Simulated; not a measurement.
## CoH3 (Pm-3m): a soft mode frozen in

Wanted: the energy along a soft mode of CoH3 (Pm-3m) and the structure at the end.

Method: DFT PBE, scalar-relativistic, plane waves, norm-conserving pseudopotentials.

## (1) Starting point

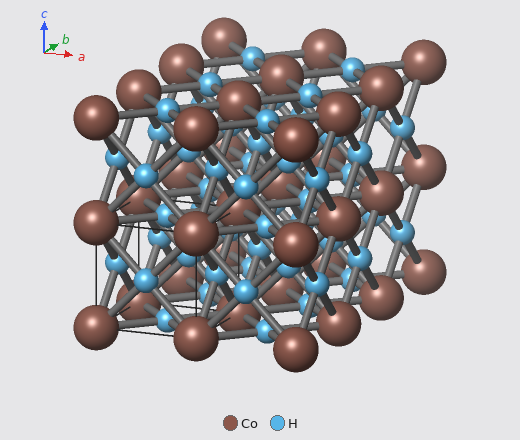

The starting structure, seen slightly off an axis (cobalt brown, hydrogen blue). 2×3×2 cells are drawn. Some periodic images of atoms are drawn too.

## (2) Zone-centre response

The cell comes from relaxations at this level that are not shown. The zone centre is the only wavevector solved here; it holds the modes that light can see, as far as symmetry allows. No field response is asked, since the mesh shows no gap.

Contents of input.yaml:

```yaml
crystal:
  lattice:
    - [2.6121745813, 0.0, 0.0]
    - [0.0, 2.6121745813, 0.0]
    - [0.0, 0.0, 2.6121745813]
  atoms:
    - { symbol: Co, position: [0.0, 0.0, 0.0] }
    - { symbol: H, position: [0.0, 0.5, 0.5] }
    - { symbol: H, position: [0.5, 0.0, 0.5] }
    - { symbol: H, position: [0.5, 0.5, 0.0] }
kpoints:
  mp_grid: { grid: [16, 16, 16] }
hamiltonian:
  xc: pbe
  pseudopotentials: { kind: nc }
scf:
  occupations: { method: methfessel_paxton, width: 0.2 }
output:
  eigenvalues: true
phonons:
  method: dfpt
```

Command:

```
dft run input.yaml --threads 4 --pin off --max-ram 7168MiB --backend cpu --events-out ev --progress --plain --runs-dir out
```

Numbers of over 12 decimals in the logs are rounded to 6 here.

Output:

```text
zone centre: on kpoints.mp_grid the ground state, and the responses unless they are solved on pairs of k-points, stand on 729 of the mesh's 4096 k-points, reduced under 8 symmetry operations, with k and −k counted as one. Each operation leaves every solved displacement unchanged or reverses it
Engine: dft, aarch64-unknown-linux-gnu
Pseudopotentials: kind: nc
Pseudopotential: Co, nc, valence charge 17, recommended cutoff 1306.14654 eV (normal), Co.nc.paw (PseudoDojo's, or run here from an input of PseudoDojo's: the run reads no file of this project's for it)
Pseudopotential: H, nc, valence charge 1, recommended cutoff 979.609905 eV (normal), H.nc.paw
Functional definition: PBE
  parameter kappa = 0.804
  parameter beta = 0.066725
  exchange = pbe_x(kappa = kappa, mu = beta*pi^2/3)
  correlation = pbe_c(beta = beta)
Crystal: 4 atoms, lattice volume = 17.824 Å³
Basis set: ecut = 1306.14654 eV, 1935 PW (Γ), exchange–correlation on 64×64×64 points (8 copies of the dense FFT grid, shifted against one another)
Bands: 14, of which v1, the nominal top of the filled ones, is band 10 counted from 1 (9 counted from 0)
Symmetry: 48 space group operations
k-points: 729 of 4096 (irreducible under 8 space group operations)
Non-local potential: Co, projectors of the file, l = 0: 2, l = 1: 2, l = 2: 2
Non-local potential: H, projectors of the file, l = 0: 2, l = 1: 1
Initial density: superposition of atomic densities (chi_scale 0.1, normalization cell, long waves kept (reshape's long-wave potential 0.00 eV rms))
Initial wavefunctions: pseudopotential atomic-orbital guess
Functional: x = pbe(κ = 0.804, μ = 0.219515), c = pbe(β = 0.066725)
SCF iter   1: F=—  HF=-4210.979932 eV  |F-HF|=—  |Δ(HF+E_count)|=         —  Δρ=8.76e-2  dr2=2.99e-1  ethr=3.10e-3  ⟨swp⟩=5.4  Hψ=48631  notcnv=0
preconditioner: auto → none  [metal: Δε(μ)=0.042 eV  Ē_g=10.473 eV  σ=0.200 eV  W_gap=0.18  n_scr=6 (ndim 8)  ℏωp=30.5 eV  f_vac=0.000  D(μ)=0.69/eV (n_scr^D=6)  sad-step TF]
SCF iter   2: F=—  HF=-4210.932120 eV  |F-HF|=—  |Δ(HF+E_count)|=   4.78e-2  S|Δr|=    0.00e0  Δρ=4.80e-2  dr2=9.92e-2  ethr=1.50e-3  ⟨swp⟩=1.0  Hψ=16038  notcnv=0
SCF iter   3: F=—  HF=-4210.971788 eV  |F-HF|=—  |Δ(HF+E_count)|=   3.97e-2  S|Δr|=    0.00e0  Δρ=4.80e-2  dr2=3.18e-1  ethr=4.96e-4  ⟨swp⟩=2.0  Hψ=19111  notcnv=0  defer=1  recentre
SCF iter   4: F=—  HF=-4210.915488 eV  |F-HF|=—  |Δ(HF+E_count)|=   5.63e-2  S|Δr|=    0.00e0  Δρ=7.98e-3  dr2=4.77e-3  ethr=4.96e-4  ⟨swp⟩=2.6  Hψ=22105  notcnv=0
SCF iter   5: F=—  HF=-4210.915369 eV  |F-HF|=—  |Δ(HF+E_count)|=   1.19e-4  S|Δr|=    0.00e0  Δρ=2.86e-4  dr2=7.36e-6  ethr=2.39e-5  ⟨swp⟩=2.1  Hψ=14600  notcnv=0
SCF iter   6: F=—  HF=-4210.915371 eV  |F-HF|=—  |Δ(HF+E_count)|=   2.37e-6  S|Δr|=    0.00e0  Δρ=6.18e-5  dr2=2.01e-7  ethr=3.68e-8  ⟨swp⟩=2.2  Hψ=16949  notcnv=0
SCF iter   7: F=—  HF=-4210.915366 eV  |F-HF|=—  |Δ(HF+E_count)|=   5.48e-6  S|Δr|=    0.00e0  Δρ=7.42e-6  dr2=3.30e-9  ethr=1.00e-9  ⟨swp⟩=2.2  Hψ=14860  notcnv=0
SCF iter   8: F=—  HF=-4210.915366 eV  |F-HF|=—  |Δ(HF+E_count)|=  6.90e-10  S|Δr|=    0.00e0  Δρ=6.41e-7  dr2=3.37e-11  ethr=1.65e-11  ⟨swp⟩=2.2  Hψ=16606  notcnv=0
SCF iter   9: F=-4210.915366 eV  HF=-4210.915366 eV  |F-HF|=1.82e-12  |Δ(HF+E_count)|=    0.00e0  S|Δr|=    0.00e0  Δρ=1.02e-7  dr2=3.23e-13  ethr=1.00e-12  ⟨swp⟩=7.4  Hψ=57301  notcnv=0
SCF 1 converged in 9 iterations: F = -4210.915366 eV  dr2 = 3.23e-13
DFPT response loops at Γ: preconditioner auto → Kerker (q_TF=auto, 2.781 Å⁻¹) (partly filled bands, converged f_vac=0.000); β = 1.00, the filter's whole step (`scf.mixing.beta` (0.50) is not read by the response loops under this deck's `scf.mixing.preconditioner`; to damp them name `kerker` or `kerker_dos`, under which they read `scf.mixing.beta`, and type it under 1.00, their step now; both keys bind the ground state too); Broyden in place of MSR1
SCF converged after 9 iterations
Stability not checked: this state was not tested for a lower state beside it, because cold or Methfessel-Paxton smearing, or corrected tetrahedra, fill the levels in a way that the test cannot read (fill_not_monotonic; see scf.lower_state_search)
Free energy (F): -4210.915366 eV
Harris-Foulkes:  -4210.915366 eV  (|F-HF|=1.82e-12)
Internal energy: -4210.916673 eV  (E = F + TS)
E sigma→0 (E₀):  -4210.915693 eV
Entropy (-TS):   0.001307 eV (0.327 meV/atom)
Fermi energy:    14.125339 eV
Step filling:    the computed levels leave a gap of 0.0365 eV = 0.2 smearing widths at the electron count; against every level under it full and every level over it empty, smearing changes F+E_penalty+E_count by +0.384 meV and its σ→0 estimate by +0.057 meV
--- Per-component energies (eV) ---
  E_band       = -309.446372
  E_kinetic    = 1893.223199
  E_local      = -3596.802477  (includes V_loc(G=0)·N_el)
  E_nonlocal   = -520.492405
  E_hartree    = 1262.683905
  E_xc         = -792.593206
  E_vxc        = -610.742522  (∫ρ·V_xc dr)
  E_ewald      = -2456.935688
  E_smearing   = 0.001307  (= −TS)
  E_closure    = 0.000000  (closes the sum)
  Σ components = -4210.915366   (vs F -4210.915366, Δ=0.00e0)
--- Band table (eV; the first three rows and the last of 729) ---
  k-point 0: bands = [... 6 lower, 9.4134, 13.2515, 13.2515, 13.2515, 19.9587, 19.9587, 24.4664, 24.4664]
  k-point 1: bands = [... 6 lower, 9.4574, 13.2061, 13.2061, 13.2547, 19.4038, 19.8850, 24.5995, 24.5995]
  k-point 2: bands = [... 6 lower, 9.5860, 13.0801, 13.0801, 13.2636, 18.1975, 19.6706, 24.9888, 24.9888]
  k-point 728: bands = [... 6 lower, 7.7665, 13.8564, 13.8564, 18.3204, 18.3204, 18.3204, 19.1189, 19.1189]
--- Phonons (Γ-DFPT): 3 representative perturbations + reference, on 729 of 4096 k-points (Σ response iterations 10) ---
  k mesh reduced under 8 symmetry operations, with k and −k counted as one. Each operation leaves every solved displacement unchanged or reverses it
  ASR residual: 2.008e-4 → 0.000e0 eV/Å²; symmetrization residual: 9.097e-6 eV/Å²
  ASR residual per site (eV/Å²): 2.01e-4 6.68e-6 6.68e-6 6.68e-6
  Γ frequencies (cm⁻¹): -352.32 -352.32 -352.32 0.00 0.00 0.00 198.14 198.14 198.14 1049.35 1049.35 1049.35
  non-analytic LO–TO correction: not included (Born effective charges unavailable; polar crystals: no LO–TO splitting at Γ)
```

The job ended after 59 s (4 threads of Arm Neoverse V1, shared host; peak memory 2.1 GiB; 3.8 min of CPU time).

This run has no spin polarisation, although Co can carry a moment.

This step gave:

```yaml
volume_per_atom: 4.456 Å³
gap_on_the_k_mesh: 0 eV
sum_rule_residual_before_enforcement: 2.01e-4 eV/Å²
point_group: m-3m
highest_optical_mode_at_the_zone_centre_no_lo_to_term: 1049 cm⁻¹
lowest_optical_zone_centre_mode: -352.3 cm⁻¹
```

Patterns of degenerate modes are one choice out of their space. Modes at Γ, with each element's share of the kinetic energy (negative means imaginary):

| mode | frequency (cm⁻¹) | symmetry | Co % | H % |
| --- | --- | --- | --- | --- |
| 1 | -352.3 | T1u | 5 | 95 |
| 2 | -352.3 | T1u | 5 | 95 |
| 3 | -352.3 | T1u | 5 | 95 |
| 4 | 0.0 | acoustic | 95 | 5 |
| 5 | 0.0 | acoustic | 95 | 5 |
| 6 | 0.0 | acoustic | 95 | 5 |
| 7 | 198.1 | T2u | 0 | 100 |
| 8 | 198.1 | T2u | 0 | 100 |
| 9 | 198.1 | T2u | 0 | 100 |
| 10 | 1049.3 | T1u | 0 | 100 |
| 11 | 1049.3 | T1u | 0 | 100 |
| 12 | 1049.3 | T1u | 0 | 100 |

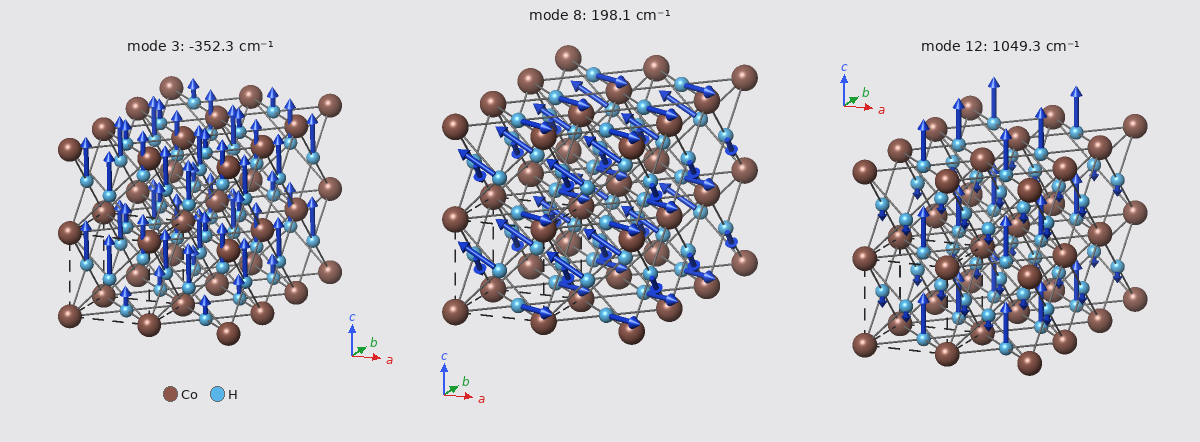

Displacement patterns of modes 3, 8 and 12 at Γ; arrows are exaggerated. 2×3×2 cells are drawn. Some periodic images of atoms are drawn too.

Before it was imposed, the acoustic sum rule was missed by 2.0e-4 eV/Å². Small misses are needed for a sound result but don't prove that mesh and cutoff are converged. The lowest optical mode is imaginary, 352.3i cm⁻¹, so the energy falls along it.

## (3) The mode frozen in, largest atomic shift 0 Å

The mode followed lies at Γ with frequency 352.3i cm⁻¹ and is 3-fold degenerate, the softest among the wavevectors solved. At small amplitude the distorted cell has space group no. 38 by a symmetry search on the positions. The undistorted cell that holds it gives the zero of energy on the same k mesh.

input.yaml: that of step 2 with these lines changed.

```diff
@@ -18,4 +18,4 @@
 output:
+  forces: true
+  stress: true
   eigenvalues: true
-phonons:
-  method: dfpt
```

Output:

```text
[...]
Crystal: 4 atoms, lattice volume = 17.824 Å³
Basis set: ecut = 1306.14654 eV, 1935 PW (Γ), exchange–correlation on 64×64×64 points (8 copies of the dense FFT grid, shifted against one another)
Bands: 14, of which v1, the nominal top of the filled ones, is band 10 counted from 1 (9 counted from 0)
Symmetry: 48 space group operations
[...]
k-points: 165 of 4096
[...]
--- Band table (eV; the first three rows and the last of 165) ---
  k-point 0: bands = [... 6 lower, 9.4134, 13.2516, 13.2516, 13.2516, 19.9587, 19.9587, 24.4664, 24.4664]
  k-point 1: bands = [... 6 lower, 9.4574, 13.2062, 13.2062, 13.2547, 19.4038, 19.8850, 24.5995, 24.5995]
  k-point 2: bands = [... 6 lower, 9.5860, 13.0802, 13.0802, 13.2636, 18.1975, 19.6706, 24.9889, 24.9889]
  k-point 164: bands = [... 6 lower, 7.7665, 13.8564, 13.8564, 18.3204, 18.3204, 18.3204, 19.1189, 19.1189]
[key lines of the parts left out:]
SCF converged after 7 iterations
Free energy (F): -4210.915366 eV
Fermi energy:    14.125374 eV
P = ⅓ Tr σ = -0.0095 GPa (-0.095 kbar)
```

Run time: 2.4 s. Hardware: 4 threads; peak memory 0.41 GiB.

This step gave:

| Property | Result |
| --- | --- |
| pressure | -0.009524 GPa |
| energy from the undistorted cell | 0 meV/atom |

The run ends at a pressure of -0.01 GPa.

## (4) The mode frozen in, largest atomic shift 0.14 Å

The atoms are moved along the unstable eigenvector, the largest shift by 0.14 Å, with the cell fixed.

input.yaml, the sections that differ from step 3:

```yaml
crystal:
  lattice:
    - [2.6121745813, 0.0, 0.0]
    - [0.0, 2.6121745813, 0.0]
    - [0.0, 0.0, 2.6121745813]
  atoms:
    - { symbol: Co, position: [0.0, -0.0016257328, -0.0016257328] }
    - { symbol: H, position: [0.0, 0.5378975242, 0.5378975242] }
    - { symbol: H, position: [0.5, 0.0192541842, 0.5378975242] }
    - { symbol: H, position: [0.5, 0.5378975242, 0.0192541842] }
# kpoints, hamiltonian, scf, output: as in step 3
```

Output:

```text
[...]
Crystal: 4 atoms, lattice volume = 17.824 Å³
Basis set: ecut = 1306.14654 eV, 1935 PW (Γ), exchange–correlation on 64×64×64 points (8 copies of the dense FFT grid, shifted against one another)
Bands: 14, of which v1, the nominal top of the filled ones, is band 10 counted from 1 (9 counted from 0)
Symmetry: 4 space group operations
[...]
--- Band table (eV; the first three rows and the last of 657) ---
  k-point 0: bands = [... 6 lower, 9.4117, 13.2051, 13.2061, 13.2099, 19.7660, 19.9561, 24.4471, 24.4817]
  k-point 1: bands = [... 6 lower, 9.4212, 13.1583, 13.1627, 13.2113, 19.2809, 19.8570, 24.4817, 24.6144]
  k-point 2: bands = [... 6 lower, 9.5257, 13.0287, 13.0376, 13.2202, 18.1236, 19.6683, 24.7580, 25.0029]
  k-point 656: bands = [... 6 lower, 7.7554, 13.8084, 13.8237, 17.6303, 17.7604, 18.3545, 19.1320, 19.6146]
[key lines of the parts left out:]
SCF converged after 7 iterations
Free energy (F): -4210.922333 eV
Fermi energy:    14.097895 eV
P = ⅓ Tr σ = 1.7897 GPa (17.897 kbar)
```

Wall time 17 s (4 threads); peak memory 0.87 GiB.

This step gave:

```
pressure                         : 1.790 GPa
energy from the undistorted cell : -1.738 meV/atom
```

The energy, extrapolated to zero smearing, is -1.74 meV/atom against the undistorted cell.

The run ends at a pressure of 1.79 GPa, with forces up to 0.058 eV/Å.

## (5) Energy along the mode, all amplitudes (two of the runs are shown above)

An imaginary frequency means negative curvature, so the energy should fall and then rise again as anharmonic terms take over.

Numbers from this step:

```
depth at the lowest point sampled  : 1.738 meV/atom
largest atomic shift at that point : 0.14 Å
```

Table of energy from the parent by largest atomic shift:

| largest atomic shift (Å) | energy from the parent (meV/atom) |
| --- | --- |
| 0.000 | 0 |
| 0.040 | -0.211 |
| 0.080 | -0.77 |
| 0.140 | -1.74 |
| 0.220 | -0.982 |
| 0.320 | 11.0 |

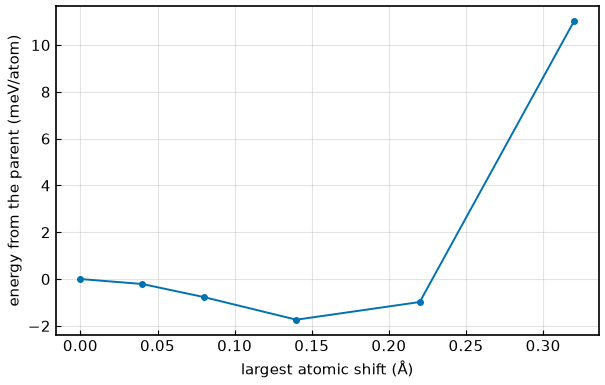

Energy from the parent, plotted against largest atomic shift.

Displacement at unit largest shift by atom:

| atom | x (Å) | y (Å) | z (Å) | size |
| --- | --- | --- | --- | --- |
| Co1 | 0.000 | -0.030 | -0.030 | 0.042 |
| H2 | 0.000 | 0.707 | 0.707 | 1.000 |
| H3 | 0.000 | 0.359 | 0.707 | 0.793 |
| H4 | 0.000 | 0.707 | 0.359 | 0.793 |

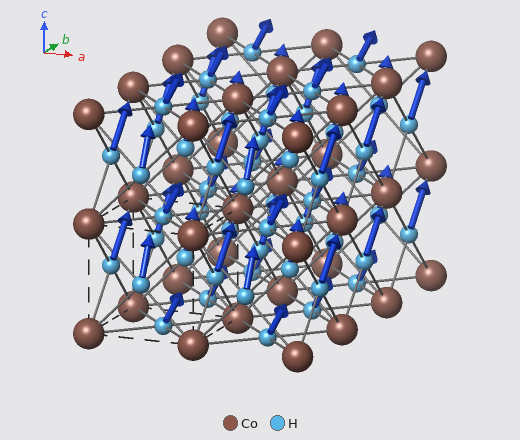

Displacement at unit largest shift as arrows, the longest 1.000 Å. 2×3×2 cells are drawn. Some periodic images of atoms are drawn too.

The lowest of the steps tried is at 0.14 Å, 1.74 meV/atom below the parent; the bottom of the well need not coincide with a step.

(Part 1 of 2 ends here.)

[Logs are printed without paths, hosts, clocks, repeated set-up lines and the standing remarks that a program may print on its own settings, such as how far it seeks lower states.]

[Hosts, paths, dates, database ids (printed as entryN), source tags and the programs' standing remarks are cut or masked in the printed files.]
